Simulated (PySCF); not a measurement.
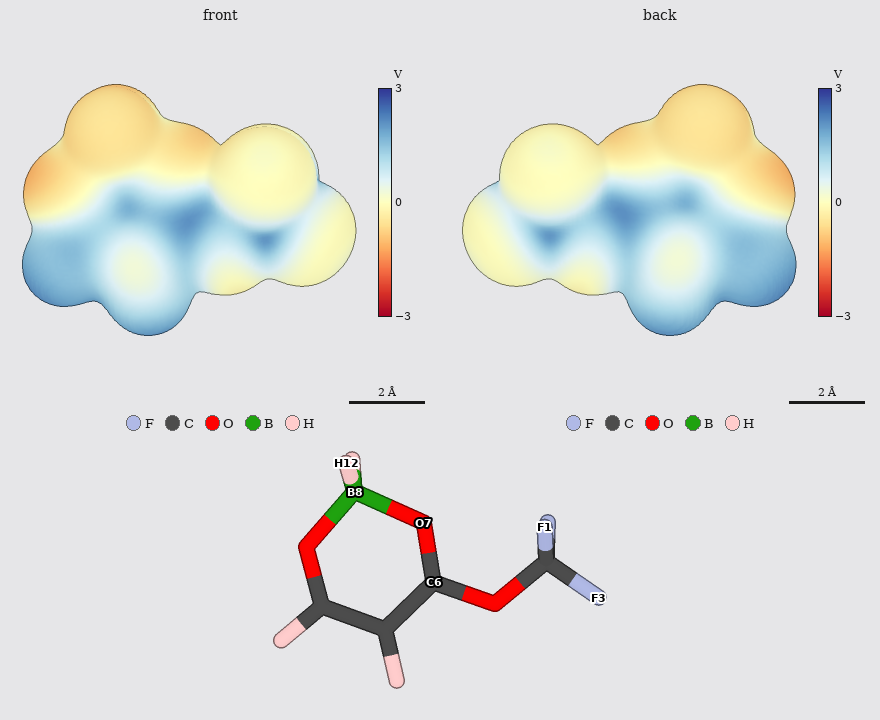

The picture shows: C₄H₄BF₃O₃ (SMILES FC(F)(F)OC1=[O+][BH2-]OC=C1). The molecular electrostatic potential painted on the density surface at 0.004 e/bohr³, seen from the front and from behind; the colour scale runs from red (negative) to blue (positive). The bare structure is drawn below in the same view.

Geometry: PBE0-D3(BJ)/def2-SVP.

The calculation used PySCF, PBE0/pcSseg-1, SCF density, gas phase, non-relativistic.

```xyz
15

F     2.6855   -0.1934    1.0835
C     2.5551   -0.0544   -0.2195
F     3.5712   -0.6334   -0.8195
F     2.5401    1.2267   -0.5270
O     1.4243   -0.6963   -0.6860
C     0.1990   -0.3249   -0.2838
O     0.1022    0.5860    0.5695
B    -1.2737    1.1213    1.0995
O    -2.3611    0.2901    0.4360
C    -2.1389   -0.6212   -0.4197
C    -0.8817   -1.0057   -0.8586
H    -1.2961    0.9256    2.2970
H    -1.3735    2.2749    0.7329
H    -3.0364   -1.1178   -0.8158
H    -0.7283   -1.7898   -1.5947
```

**Describe the electrostatic potential map.**

The most negative region (about −1.1 V, or −25 kcal/mol for a unit charge) lies over O9, the most positive (about +2.1 V, or +48 kcal/mol for a unit charge) over C6, H14 and H15. O9 is a likely acceptor of a hydrogen bond.

Run time: the PBE0/pcSseg-1 NMR shielding run behind this (15 atoms in its input) took 52 s of wall time on one thread of Arm Neoverse V1, with a peak memory of 1.1 GiB. The host was shared with other jobs, which can slow a run.
